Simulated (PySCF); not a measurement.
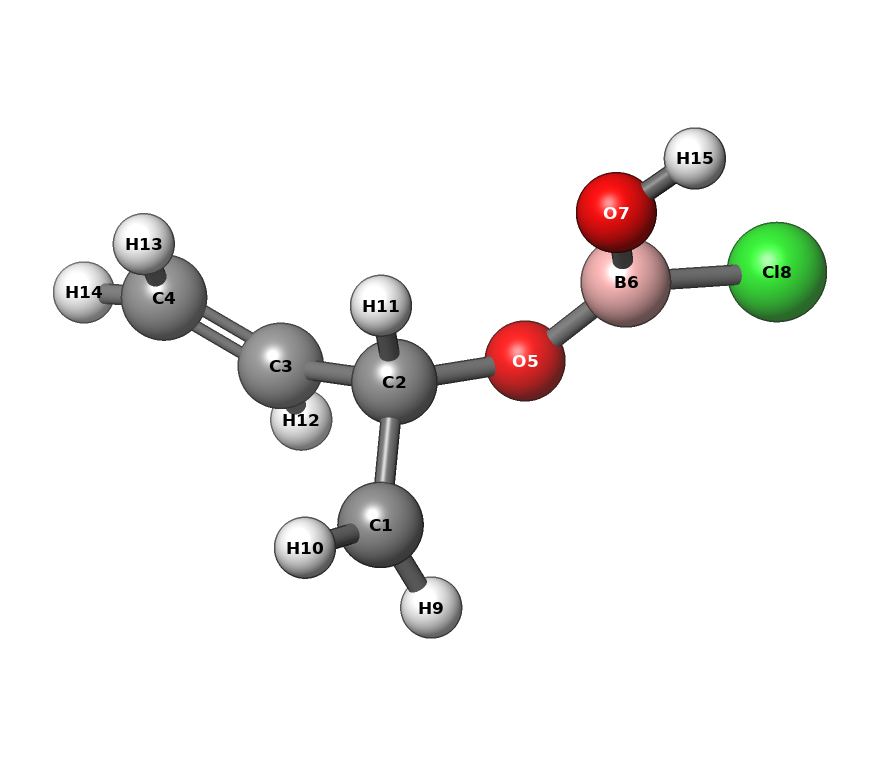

State: neutral, doublet. Computed geometry: GFN2-xTB optimisation. No frequency run is at hand to confirm it as a minimum. Method: UKS B3LYP, pcH-1 on B C Cl H O, non-relativistic (PySCF 2.14.0). Fermi-contact and spin-dipolar terms alone, no spin-orbit part.

> Which nucleus has the largest dipolar (anisotropic) hyperfine coupling?

13C at C1: principal values −79.9, −79.1, 158.9 MHz.

List the isotropic and dipolar parts for the nuclei with the largest dipolar parts, one of each equivalent set.

```json
{"atom": "C1", "isotope": "13C", "a_iso (MHz)": "90.6", "dipolar part (MHz)": "−79.9, −79.1, 158.9"}
{"atom": "H10", "isotope": "1H", "a_iso (MHz)": "−61.6", "dipolar part (MHz)": "−38.2, −0.6, 38.8"}
{"atom": "H9", "isotope": "1H", "a_iso (MHz)": "−60.7", "dipolar part (MHz)": "−38.5, −0.3, 38.7"}
{"atom": "C4", "isotope": "13C", "a_iso (MHz)": "7.8", "dipolar part (MHz)": "−9.0, −7.9, 17.0"}
{"atom": "C3", "isotope": "13C", "a_iso (MHz)": "67.3", "dipolar part (MHz)": "−11.9, −1.2, 13.1"}
{"atom": "H11", "isotope": "1H", "a_iso (MHz)": "45.4", "dipolar part (MHz)": "−5.8, −3.9, 9.7"}
{"atom": "H12", "isotope": "1H", "a_iso (MHz)": "0.3", "dipolar part (MHz)": "−4.1, −2.7, 6.7"}
{"atom": "H14", "isotope": "1H", "a_iso (MHz)": "−3.5", "dipolar part (MHz)": "−4.6, −1.1, 5.7"}
```

The geometry is semi-empirical. Around B such bond lengths and angles can be off by a tenth of an ångström or more and by several degrees, and values that hang on the shape move with them.

Run time: the PySCF run behind this (15 atoms in its input) needed 98 s on one thread of Arm Neoverse V1, with a peak memory of 0.97 GiB. The host was shared, so the time is rough.
